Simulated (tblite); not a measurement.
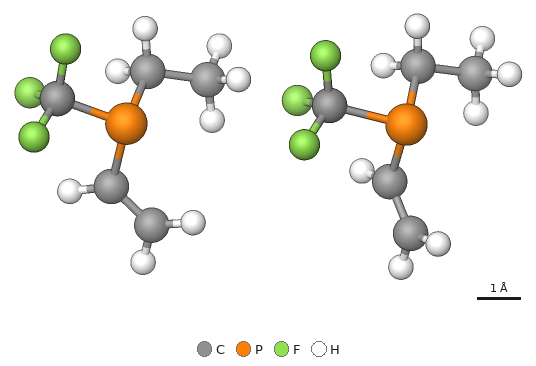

Two geometries of C5H8F3P, drawn at one scale. One is the start of a relaxation, the other its converged end. Style: ball-and-stick. Shown at a tilt.

All numbers below come from GFN2-xTB geometry optimisation, gas phase in tblite. 

Question: Which of the two is the end point?

Answer: The right one is the relaxed one. Over 117 geometry steps the energy falls by 14.9 kcal/mol. The atom that moves furthest after the best rigid fit is an H atom (0.96 Å). Largest moves by element: H 0.96 Å, C 0.38 Å, P 0.29 Å, F 0.25 Å. Among the contacts that change: C–P 1.772 → 1.895 Å, C–P 1.862 → 1.823 Å, C–P 1.829 → 1.861 Å, C–F 1.322 → 1.340 Å. Among the angles between lasting bonds that change: P–C–F 106.6° → 114.5°, C–P–C 102.5° → 94.7°, F–C–F 113.2° → 106.4°. Groups turn about C–P by about 40°.

The GFN2-xTB geometry optimisation behind this (17 atoms in its input) took 0.62 s of wall time on one thread of Intel Xeon 6975P-C, with a peak memory of 0.18 GiB. The host was shared with other jobs, which can slow a run.
